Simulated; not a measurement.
# Work function of AgI (0001), 6 units

A slab of AgI (0001), 6 units between vacuum on both sides (PBE, 12 × 12 k-points in the plane). The curve is the electrostatic potential energy of an electron, averaged over planes parallel to the surface; zero is the Fermi level.

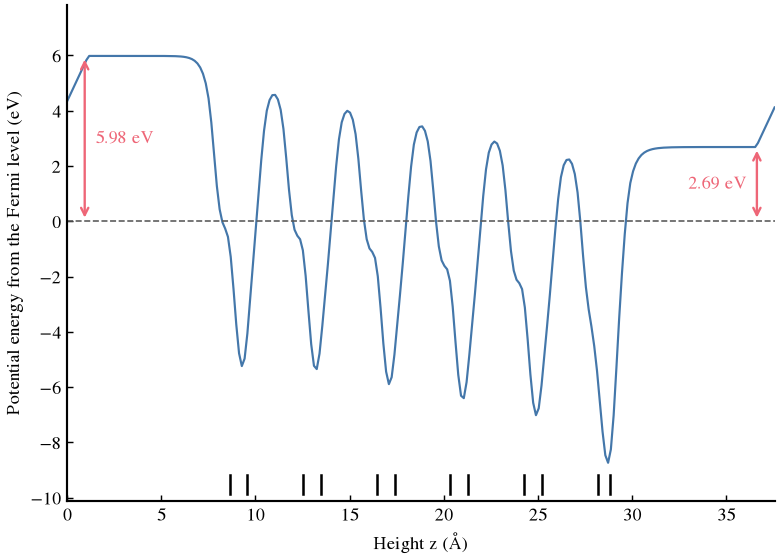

Away from the slab the potential is flat, and its height above the Fermi level is the work function: 2.69 eV on the upper face and 5.98 eV on the lower one. The difference of 3.29 eV is the step that the slab's dipole makes between its two sides. The kink at the cell's edge is the counter-step of the dipole correction. The ticks at the foot mark the 12 atomic layers, 20.1 Å from the first to the last. Near the atoms the curve depends on how their cores are smoothed; only its flat parts count here.

Values given without a source come from calculations.

The run (SCF and DOS, PBE, AgI, 12 atoms, k-mesh 12×12×1, cutoff 420 eV) took 59 s on 8 threads of Arm Neoverse V1, shared host.
